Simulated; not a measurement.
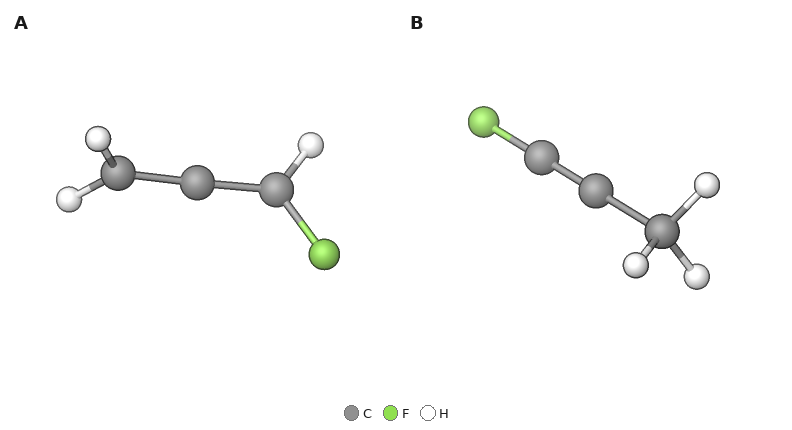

2 stationary structures of one formula. Geometries: PBE0-D4/def2-TZVP. Electronic energies: B3LYP-D4/def2-TZVPP, without zero-point energy. No frequency run is at hand to confirm each as a minimum. Each is one conformer, not always the lowest.

Question: Rank them by energy, lowest first.

Answer: A is lowest (Cs); B lies 12.4 kcal/mol above it.

Give E(B) − E(A) in kcal/mol at these levels too: PBE0-D4/def2-TZVP; PBE0-D4/def2-TZVPP; RHF-CCSD(T) (frozen core)/def2-TZVPP; r2SCAN-D4/def2-TZVPP; B3LYP-D4/def2-TZVPP; PBE-D4/def2-TZVPP; ωB97M-V/def2-TZVPP.

```tsv
level	E(B) − E(A) (kcal/mol)
PBE0-D4/def2-TZVP	+10.8
PBE0-D4/def2-TZVPP	+10.8
RHF-CCSD(T) (frozen core)/def2-TZVPP	+10.1
r2SCAN-D4/def2-TZVPP	+12.7
B3LYP-D4/def2-TZVPP	+12.4
PBE-D4/def2-TZVPP	+12.4
ωB97M-V/def2-TZVPP	+10.6
```

Time and hardware: 14 timed runs behind this (inputs of 7 atoms) took 1.2 to 22 s of wall time each (median 2.1 s), on 2 threads of Intel Xeon Platinum 8223CL. The hosts were shared, so the times are rough. The program was a development build.
